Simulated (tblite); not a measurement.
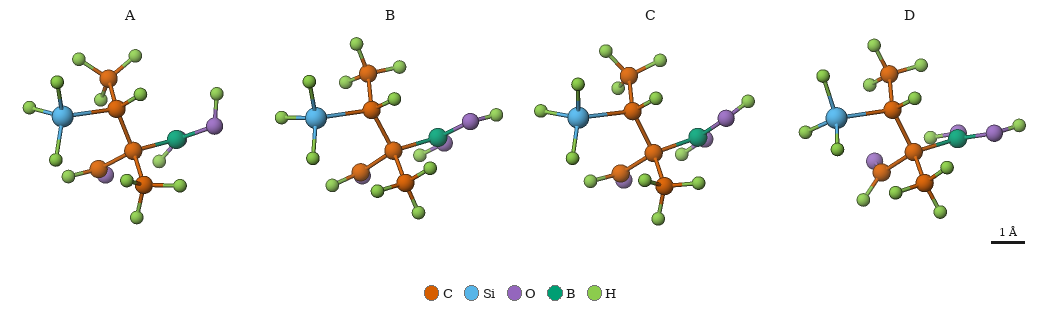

4 geometries from one relaxation of C5H13BO3Si, in shuffled order. The picture is a ball-and-stick view, seen at a tilt.

These are results of GFN2-xTB geometry optimisation, gas phase (tblite 0.8.0), not measurements. 

**Put them in the order of the run, from the start to the converged end.**

A, C, B, D. They are steps 0, 21, 72, 169, at +1.860 eV, +0.271 eV, +0.041 eV relative to the last. An H atom moves most after the best rigid fit: 1.38 Å. Largest moves by element: H 1.38 Å, O 0.54 Å, Si 0.21 Å, C 0.15 Å, B 0.06 Å. Some distances before and after: B–O 1.458 → 1.347 Å, B–C 1.584 → 1.637 Å, C–Si 1.862 → 1.913 Å, H–O 1.005 → 0.958 Å. Among the angles between lasting bonds that change: C–C–H 111.9° → 105.0°, H–C–H 114.6° → 108.2°, C–C–C 105.6° → 111.9°. Among other motions, groups turn about B–O by about 85°, C–C by about 40°, C–C by about 40°. After 169 geometry steps the energy has fallen by 1.860 eV. Cost: 2.8 s on 1 thread of Arm Neoverse N1, on a shared host.
